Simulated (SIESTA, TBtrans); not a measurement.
**Transport through 17 atomic layers of ZnS(001), S-terminated, between Pt(100) leads (relaxed at zero bias, lead layers held)**

A study of how the conductance of 17 atomic layers of ZnS(001), S-terminated, between Pt(100) leads (relaxed at zero bias, lead layers held) changes with the level of theory. The current runs along the third cell vector; the first and last atoms are layers of the leads.

Main program and level: SIESTA 5.4.2 and TBtrans 5.4.2; PBE, numerical atomic orbitals (DZP), PseudoDojo norm-conserving files converted to PSML; other levels are named step by step, in the first sound run; inputs show where later runs differ.

## 1. The structure

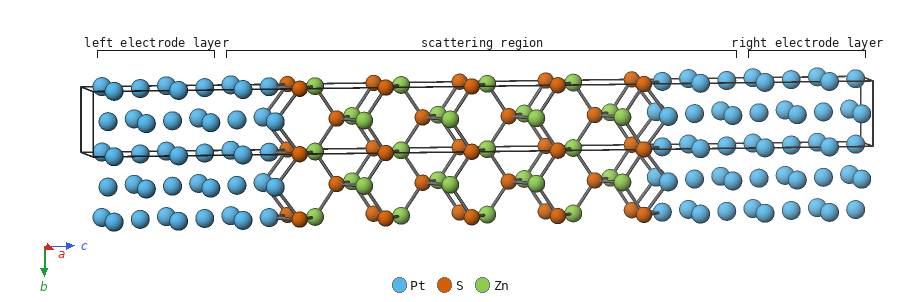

Start, viewed from the side, with the c axis across the page; platinum blue, sulfur orange, zinc green. 1×2×1 cells are drawn. Some periodic images of atoms are drawn too.

The cell holds 43 atoms: 26 Pt, 9 S and 8 Zn. Cell: a = 3.970 Å, b = 3.970 Å, c = 48.035 Å, α = 90.0°, β = 90.0°, γ = 90.0°. Regions: left electrode layer, 8 atoms (8 Pt); scattering region, 27 atoms (10 Pt, 9 S and 8 Zn); right electrode layer, 8 atoms (8 Pt). The structure's axis is c.

## 2. Relaxing the channel

The cell was put together by a script, and a conductance hangs on how the channel binds, so the channel relaxes first, in a cell of fixed length. The input lists the atoms that are held; the electrode layers are among them, since they must match the electrode run.

RELAX.fdf

```
SystemLabel RELAX
NumberOfAtoms 43
NumberOfSpecies 3
%block ChemicalSpeciesLabel
  1 78 Pt
  2 16 S
  3 30 Zn
%endblock ChemicalSpeciesLabel
LatticeConstant 1.0 Ang
%block LatticeVectors
  3.970000 0.000000 0.000000
  0.000000 3.970000 0.000000
  0.000000 0.000000 48.034636
%endblock LatticeVectors
AtomicCoordinatesFormat Ang
%block AtomicCoordinatesAndAtomicSpecies
  0.000000 0.000000 0.992500 1
  1.985000 1.985000 0.992500 1
  1.985000 0.000000 2.977500 1
  0.000000 1.985000 2.977500 1
  0.000000 0.000000 4.962500 1
  1.985000 1.985000 4.962500 1
  1.985000 0.000000 6.947500 1
  0.000000 1.985000 6.947500 1
  0.000000 0.000000 8.932500 1
  1.985000 1.985000 8.932500 1
  1.985000 0.000000 10.917500 1
  0.000000 1.985000 10.917500 1
  0.000000 0.000000 12.420788 2
  1.985000 0.000000 13.746292 3
  1.985000 1.985000 15.071796 2
  0.000000 1.985000 16.397299 3
  0.000000 0.000000 17.722803 2
  1.985000 0.000000 19.048307 3
  1.985000 1.985000 20.373810 2
  0.000000 1.985000 21.699314 3
  0.000000 0.000000 23.024818 2
  1.985000 0.000000 24.350322 3
  1.985000 1.985000 25.675825 2
  0.000000 1.985000 27.001329 3
  0.000000 0.000000 28.326833 2
  1.985000 0.000000 29.652337 3
  1.985000 1.985000 30.977840 2
  0.000000 1.985000 32.303344 3
  0.000000 0.000000 33.628848 2
  1.985000 0.000000 35.132136 1
  0.000000 1.985000 35.132136 1
  0.000000 0.000000 37.117136 1
  1.985000 1.985000 37.117136 1
  1.985000 0.000000 39.102136 1
  0.000000 1.985000 39.102136 1
  0.000000 0.000000 41.087136 1
  1.985000 1.985000 41.087136 1
  1.985000 0.000000 43.072136 1
  0.000000 1.985000 43.072136 1
  0.000000 0.000000 45.057136 1
  1.985000 1.985000 45.057136 1
  1.985000 0.000000 47.042136 1
  0.000000 1.985000 47.042136 1
%endblock AtomicCoordinatesAndAtomicSpecies
XC.Functional GGA
XC.Authors PBE
PAO.BasisSize DZP
PAO.EnergyShift 0.01 Ry
PAO.SplitNorm 0.15
Mesh.Cutoff 200 Ry
ElectronicTemperature 1200 K
Spin non-polarized
MaxSCFIterations 100
SCF.MustConverge false
SCF.DM.Tolerance 0.001
SCF.H.Tolerance 0.01 eV
SCF.Mixer.Method Pulay
SCF.Mixer.Weight 0.1
SCF.Mixer.History 8
WriteMullikenPop 1
%block kgrid.MonkhorstPack
  4 0 0 0.0
  0 4 0 0.0
  0 0 1 0.0
%endblock kgrid.MonkhorstPack
Diag.ParallelOverK true
MD.TypeOfRun Broyden
MD.Steps 14
MD.MaxForceTol 0.1 eV/Ang
MD.MaxDispl 0.15 Ang
Geometry.Must.Converge false
WriteForces true
WriteMDXmol true
%block Geometry.Constraints
  atom [1 -- 8]
  atom [36 -- 43]
%endblock Geometry.Constraints
```

Run with:

```sh
$ OMP_NUM_THREADS=1 mpirun -n 4 siesta RELAX.fdf > relax.out
```

Output:

```text
[set-up: chosen lines alone; mixer, timer, moment and ruler lines and repeats of a warning are left out throughout]
                           *  WELCOME TO SIESTA  *
reinit: Reading from file RELAX.fdf
reinit: System Label: RELAX
Semicore shell(s) with  8 electrons included in the valence for Pt
Semicore shell(s) with  8 electrons included in the valence for Zn
%block PAO.Basis                 # Define Basis set
# WARNING: This information might be incomplete!
Pt                    5                    # Species label, number of l-shells
 n=5   0   1                         # n, l, Nzeta
   2.496
   1.000
 n=6   0   2                         # n, l, Nzeta
   6.393      4.658
   1.000      1.000
 n=5   1   1                         # n, l, Nzeta
   2.949
   1.000
 n=6   1   1                         # n, l, Nzeta
   6.393
   1.000
 n=5   2   2                         # n, l, Nzeta
   4.859      3.270
   1.000      1.000
S                     2                    # Species label, number of l-shells
 n=3   0   2                         # n, l, Nzeta
   4.449      3.085
   1.000      1.000
 n=3   1   2 P   1                   # n, l, Nzeta, Polarization, NzetaPol
   5.501      3.851
   1.000      1.000
Zn                    5                    # Species label, number of l-shells
 n=3   0   1                         # n, l, Nzeta
   2.063
   1.000
 n=4   0   2                         # n, l, Nzeta
   5.524      3.917
   1.000      1.000
 n=3   1   1                         # n, l, Nzeta
   2.281
   1.000
 n=4   1   1                         # n, l, Nzeta
   5.524
   1.000
 n=3   2   2                         # n, l, Nzeta
   3.525      2.132
   1.000      1.000
%endblock PAO.Basis
siesta: System type = bulk
initatomlists: Number of atoms, orbitals, and projectors:     43   763  1138
redata: Spin configuration                          = none
redata: Mesh Cutoff                                 =   200.0000 Ry
redata: Max. number of SCF Iter                     =      100
Total number of electrons:   682.000000
siesta: k-grid: Number of k-points = 11
  [ 1 -- 8 ]
  [ 36 -- 43 ]
                        Begin Broyden opt. move =      0
Attempting to read DM from file... Failed...
InitMesh: MESH = 36 x 36 x 432 = 559872
InitMesh: Mesh cutoff (required, used) =   200.000   223.543 Ry
[...]
iscf     Eharris(eV)        E_KS(eV)     FreeEng(eV)     dDmax    Ef(eV) dHmax(eV)
   scf:    1  -139857.964531  -140316.535084  -140318.049831  1.107861  0.377337 46.621489
   scf:    2  -104094.813144  -128577.649047  -128579.252860  0.785941 -0.530996866.580100
   scf:    3  -143118.480178  -139988.837130  -139990.114411  0.603796 -0.206073165.891794
   scf:    4  -139638.216076  -140348.860039  -140350.214530  0.351001 -0.391278101.884591
   scf:    5  -138164.355550  -139752.212902  -139753.434758  0.479642 -0.570833231.409205
   scf:    6  -139494.767134  -140241.471706  -140242.720904  0.343105 -0.623175131.418267
   scf:    7  -140466.544684  -140532.354768  -140533.860438  0.438276 -1.445831 33.561939
   scf:    8  -140481.250166  -140525.821879  -140527.296191  0.126612 -1.637369 42.950549
   scf:    9  -140554.079041  -140551.638262  -140553.126860  0.102524 -1.813895 18.764356
   scf:   10  -140561.371262  -140557.656010  -140559.175653  0.065295 -1.994001 12.786086
   scf:   11  -140476.820380  -140530.469019  -140531.981739  0.084318 -1.904000 35.395532
   scf:   12  -140529.428055  -140545.288754  -140546.804997  0.070879 -1.939414 27.862165
[... 157 or more further cycles, with the geometry moves between them ...]
   scf:   20  -140562.317488  -140562.317502  -140563.875004  0.000088 -1.918785  0.034604
   scf:   21  -140562.317547  -140562.317528  -140563.875013  0.000058 -1.918527  0.037500
   scf:   22  -140562.317422  -140562.317485  -140563.875013  0.000091 -1.918466  0.040190
   scf:   23  -140562.317495  -140562.317493  -140563.875021  0.000033 -1.918460  0.031444
   scf:   24  -140562.317482  -140562.317492  -140563.875024  0.000035 -1.918611  0.025124
   scf:   25  -140562.317473  -140562.317497  -140563.875002  0.000068 -1.918567  0.039230
   scf:   26  -140562.317421  -140562.317468  -140563.874985  0.000068 -1.918496  0.049062
   scf:   27  -140562.317536  -140562.317506  -140563.875021  0.000083 -1.918229  0.038217
   scf:   28  -140562.317472  -140562.317495  -140563.874995  0.000071 -1.918477  0.045118
   scf:   29  -140562.317678  -140562.317607  -140563.875063  0.000458 -1.917502  0.018326
   scf:   30  -140562.317636  -140562.317624  -140563.875063  0.000181 -1.917185  0.017000
   scf:   31  -140562.317638  -140562.317632  -140563.875069  0.000054 -1.917281  0.009582
SCF Convergence by DM+H criterion
max |DM_out - DM_in|         :     0.0000544030
max |H_out - H_in|      (eV) :     0.0095824644
SCF cycle converged after 31 iterations
[...]
siesta: E_KS(eV) =          -140562.3176
[...]
Max    0.075283    constrained
[...]
outcoor: Relaxed atomic coordinates (Ang):
[...]
siesta: Final energy (eV):
siesta:  Band Struct. =  -22567.665835
siesta:       Kinetic =   47484.815991
siesta:       Hartree =  263091.253241
siesta:         Edftu =       0.000000
siesta:       Eso     =       0.000000
siesta:    Ext. field =       0.000000
siesta:         Exch. =  -21137.021173
siesta:         Corr. =   -1345.145380
siesta:     Bulk bias =       0.000000
siesta:   Exch.-corr. =  -22482.166553
siesta:  Ion-electron = -577919.249142
siesta:       Ion-ion =  149263.028830
siesta:       Ekinion =       0.000000
siesta: D3 dispersion =       0.000000
siesta:         Total = -140562.317632
siesta:         Fermi =      -1.917281
[...]
WARNING: BASIS_ENTHALPY and BASIS_HARRIS_ENTHALPY files are deprecated. They will be removed in future releases.
[...]
Job completed
Job completed
```

The job ended after 30 min (4 MPI ranks of Arm Neoverse N1, shared host; peak memory 1.3 GiB).

The steps of the relaxation:

```csv
step,energy less that of the first step (eV)
1,0.0000
2,-0.0578
3,-0.1509
4,-0.1801
5,-0.1858
6,-0.1921
```

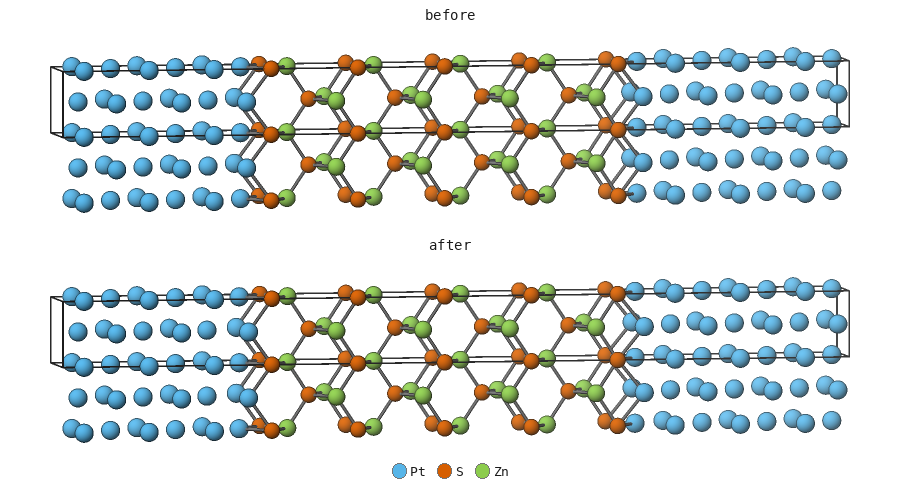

Before and after, at one scale.

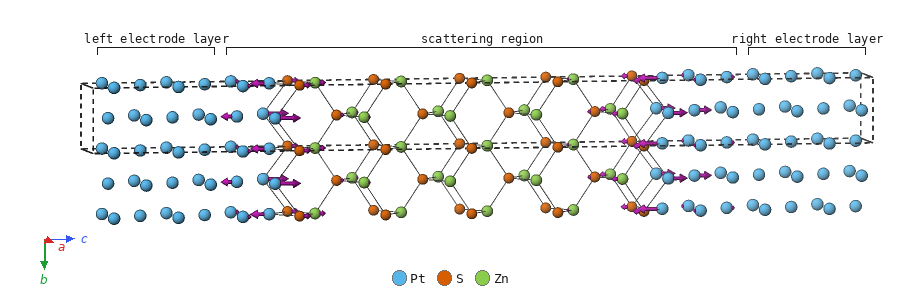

Displacements in the relaxation, exaggerated; the longest in the cell stands for 0.12 Å. 1×2×1 cells are drawn. Some periodic images of atoms are drawn too.

The atoms that moved most (Å):

```csv
atom,dx,dy,dz,length
Pt12,0.000,0.000,0.118,0.118
Pt30,0.000,0.000,-0.117,0.117
Pt31,0.000,0.000,0.082,0.082
Pt11,0.000,0.000,-0.082,0.082
Pt33,0.000,0.000,0.071,0.071
Pt10,0.000,0.000,-0.065,0.065
S13,0.000,0.000,0.043,0.043
S29,0.000,0.000,-0.040,0.040
```

This step gave:

| Property | Result |
| --- | --- |
| free energy | -140563.8751 eV |
| Fermi energy | -1.917 eV |
| orbitals | 763 |
| largest force component on a free atom | 0.07528 eV/Å |
| geometry steps | 7 |

The path lists 6 of the run's 7 geometries; the energy of the last one is missing from the table. From the first geometry to the last the energy changes by -0.197 eV.

## 3. The electrode

This step: PBE, numerical atomic orbitals (DZP), PseudoDojo norm-conserving files converted to PSML; periodic bulk run (SIESTA 5.4.2).

System of this step: principal layer of the lead. The cell holds 8 atoms: 8 Pt. Cell: a = 3.970 Å, b = 3.970 Å, c = 7.940 Å, α = 90.0°, β = 90.0°, γ = 90.0°. The structure's axis is c.

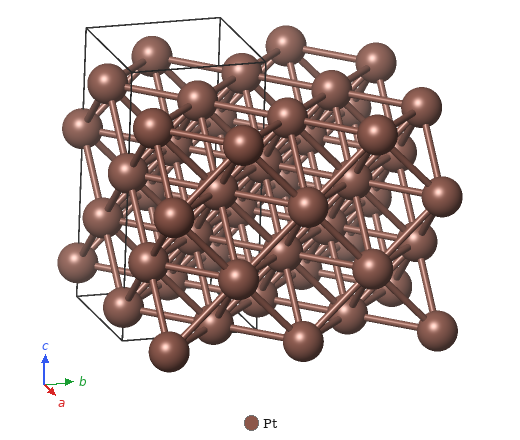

The cell of this step (platinum brown). 2×2×1 cells are drawn. Some periodic images of atoms are drawn too.

First the electrode alone: a periodic run of one principal layer, saved for the self-energies. Its Fermi level is the reference for all that follows.

ELEC.fdf

```
SystemLabel ELEC
NumberOfAtoms 8
NumberOfSpecies 3
%block ChemicalSpeciesLabel
  1 78 Pt
  2 16 S
  3 30 Zn
%endblock ChemicalSpeciesLabel
LatticeConstant 1.0 Ang
%block LatticeVectors
  3.970000 0.000000 0.000000
  0.000000 3.970000 0.000000
  0.000000 0.000000 7.940000
%endblock LatticeVectors
AtomicCoordinatesFormat Ang
%block AtomicCoordinatesAndAtomicSpecies
  0.000000 0.000000 0.992500 1
  1.985000 1.985000 0.992500 1
  1.985000 0.000000 2.977500 1
  0.000000 1.985000 2.977500 1
  0.000000 0.000000 4.962500 1
  1.985000 1.985000 4.962500 1
  1.985000 0.000000 6.947500 1
  0.000000 1.985000 6.947500 1
%endblock AtomicCoordinatesAndAtomicSpecies
XC.Functional GGA
XC.Authors PBE
PAO.BasisSize DZP
PAO.EnergyShift 0.01 Ry
PAO.SplitNorm 0.15
Mesh.Cutoff 300 Ry
ElectronicTemperature 300 K
Spin non-polarized
MaxSCFIterations 200
SCF.MustConverge true
SCF.DM.Tolerance 0.0001
SCF.H.Tolerance 0.001 eV
SCF.Mixer.Method Pulay
SCF.Mixer.Weight 0.05
SCF.Mixer.History 10
WriteMullikenPop 1
%block kgrid.MonkhorstPack
  8 0 0 0.0
  0 8 0 0.0
  0 0 12 0.0
%endblock kgrid.MonkhorstPack
Diag.ParallelOverK true
TS.HS.Save true
TS.DE.Save true
```

Run with:

```sh
$ OMP_NUM_THREADS=1 mpirun -n 4 siesta ELEC.fdf > periodic.lead.out
```

Output:

```text
[set-up: chosen lines alone; mixer, timer, moment and ruler lines and repeats of a warning are left out throughout]
                           *  WELCOME TO SIESTA  *
reinit: Reading from file ELEC.fdf
reinit: System Label: ELEC
Semicore shell(s) with  8 electrons included in the valence for Pt
Semicore shell(s) with  8 electrons included in the valence for Zn
%block PAO.Basis                 # Define Basis set
# WARNING: This information might be incomplete!
Pt                    5                    # Species label, number of l-shells
 n=5   0   1                         # n, l, Nzeta
   2.496
   1.000
 n=6   0   2                         # n, l, Nzeta
   6.393      4.658
   1.000      1.000
 n=5   1   1                         # n, l, Nzeta
   2.949
   1.000
 n=6   1   1                         # n, l, Nzeta
   6.393
   1.000
 n=5   2   2                         # n, l, Nzeta
   4.859      3.270
   1.000      1.000
S                     2                    # Species label, number of l-shells
 n=3   0   2                         # n, l, Nzeta
   4.449      3.085
   1.000      1.000
 n=3   1   2 P   1                   # n, l, Nzeta, Polarization, NzetaPol
   5.501      3.851
   1.000      1.000
Zn                    5                    # Species label, number of l-shells
 n=3   0   1                         # n, l, Nzeta
   2.063
   1.000
 n=4   0   2                         # n, l, Nzeta
   5.524      3.917
   1.000      1.000
 n=3   1   1                         # n, l, Nzeta
   2.281
   1.000
 n=4   1   1                         # n, l, Nzeta
   5.524
   1.000
 n=3   2   2                         # n, l, Nzeta
   3.525      2.132
   1.000      1.000
%endblock PAO.Basis
siesta: System type = bulk
initatomlists: Number of atoms, orbitals, and projectors:      8   152   256
redata: Spin configuration                          = none
redata: Mesh Cutoff                                 =   300.0000 Ry
redata: Max. number of SCF Iter                     =      200
Total number of electrons:   144.000000
siesta: k-grid: Number of k-points = 424
Attempting to read DM from file... Failed...
InitMesh: MESH = 48 x 48 x 90 = 207360
InitMesh: Mesh cutoff (required, used) =   300.000   355.096 Ry
[...]
iscf     Eharris(eV)        E_KS(eV)     FreeEng(eV)     dDmax    Ef(eV) dHmax(eV)
   scf:    1   -28371.127373   -28402.120645   -28402.149347  1.024533  0.466691  9.488851
   scf:    2   -28409.007988   -28405.614736   -28405.644278  0.077536  0.211273  8.510720
   scf:    3   -28426.274392   -28419.865586   -28419.902505  0.588561 -2.044163  0.101860
   scf:    4   -28419.871325   -28419.872344   -28419.909075  0.014690 -1.982768  0.155258
   scf:    5   -28419.874592   -28419.873744   -28419.911260  0.011533 -2.054573  0.011317
   scf:    6   -28419.873745   -28419.873745   -28419.911264  0.000118 -2.055221  0.009503
   scf:    7   -28419.873738   -28419.873744   -28419.911273  0.000676 -2.060501  0.000355
mix: Pulay -- inversion failed, > SVD [rank/size] 3 / 6
   scf:    8   -28419.873744   -28419.873744   -28419.911273  0.000019 -2.060435  0.000077
SCF Convergence by DM+H criterion
max |DM_out - DM_in|         :     0.0000192685
max |H_out - H_in|      (eV) :     0.0000774602
SCF cycle converged after 8 iterations
[...]
siesta: E_KS(eV) =           -28419.8737
[...]
Max    0.005025    constrained
[...]
siesta: Final energy (eV):
siesta:  Band Struct. =   -4672.665857
siesta:       Kinetic =    8100.713363
siesta:       Hartree =    4254.473955
siesta:         Edftu =       0.000000
siesta:       Eso     =       0.000000
siesta:    Ext. field =       0.000000
siesta:         Exch. =   -4855.865259
siesta:         Corr. =    -313.940213
siesta:     Bulk bias =       0.000000
siesta:   Exch.-corr. =   -5169.805471
siesta:  Ion-electron =  -17576.542011
siesta:       Ion-ion =  -18028.713579
siesta:       Ekinion =       0.000000
siesta: D3 dispersion =       0.000000
siesta:         Total =  -28419.873744
siesta:         Fermi =      -2.060435
[...]
WARNING: BASIS_ENTHALPY and BASIS_HARRIS_ENTHALPY files are deprecated. They will be removed in future releases.
[...]
Mulliken Atomic Populations:
Atom #   charge [q] valence [e]  Species
     1     0.000000   18.000000  Pt
     2    -0.000000   18.000000  Pt
     3     0.000000   18.000000  Pt
     4    -0.000000   18.000000  Pt
     5     0.000000   18.000000  Pt
     6    -0.000000   18.000000  Pt
     7     0.000000   18.000000  Pt
     8    -0.000000   18.000000  Pt
--------------------
 Total     0.000000
[...]
Job completed
Job completed
```

Elapsed: 43 s, on 4 MPI ranks; peak memory 0.83 GiB.

This step gave:

```yaml
free_energy: -28419.9113 eV
fermi_energy: -2.060 eV
orbitals: 152
largest_coupling_past_the_next_principal_layer: 0 eV
```

SIESTA lists orbital radii in bohr. The longest on the lead's atoms, 6.39 bohr, is 3.38 Å, so two such orbitals overlap up to 6.77 Å; the nearest atoms of layers two apart are 10.12 Å apart. The projectors of the pseudopotentials let the Hamiltonian reach a little farther than the overlap.

The open system couples each principal layer to its neighbours alone. The stored Hamiltonian has no element past the next layer.

(Part 1 of 3 ends here.)

[Logs are printed without paths, hosts, clocks, repeated set-up lines and the standing remarks that a program may print on its own settings, such as how far it seeks lower states.]

[Hosts, paths, dates, database ids (printed as entryN), source tags and the programs' standing remarks are cut or masked in the printed files.]

[The hand estimate by Mott's formula is printed only where it lies within 25 % of the full integral.]
